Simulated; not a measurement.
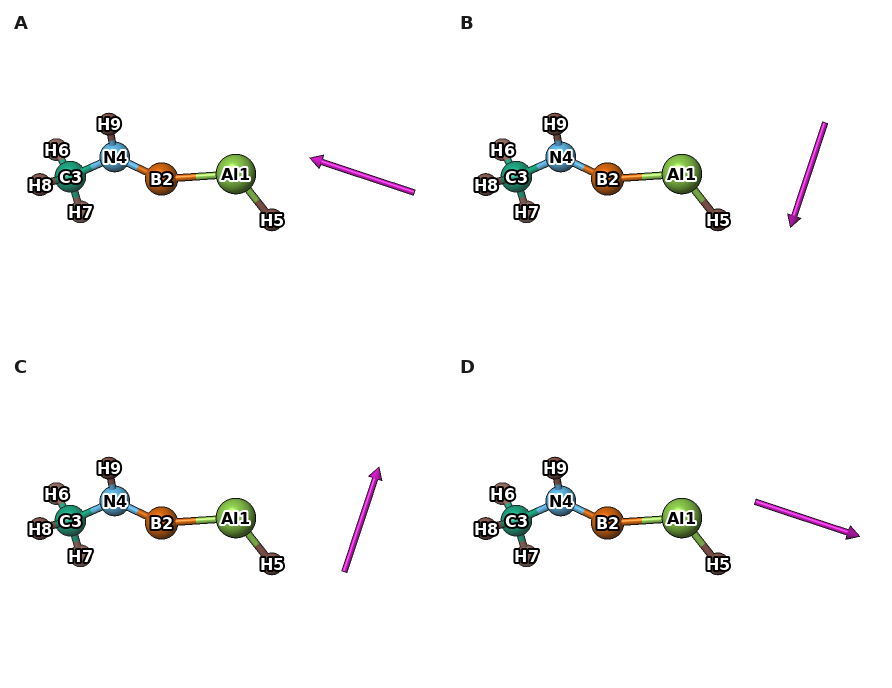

The same molecule four times, each with an arrow. The computed structure is the end point of a PBE0-D4/def2-TZVP optimisation. No frequency run is at hand to confirm it as a minimum. Level of theory: RKS PBE0-D4/def2-TZVP.

Which arrow points along the dipole moment, from the negative to the positive end?

A. The dipole moment is 4.17 D; it points from the side of H5 to the side of H6, H8 (the outermost atoms at the two ends).

Cost: a run of the PBE0-D4/def2-TZVP calculation behind this (9 atoms in its input) took 40 s of wall time on 2 threads of Intel Xeon Platinum 8259CL. The host was shared, and the program was a development build.
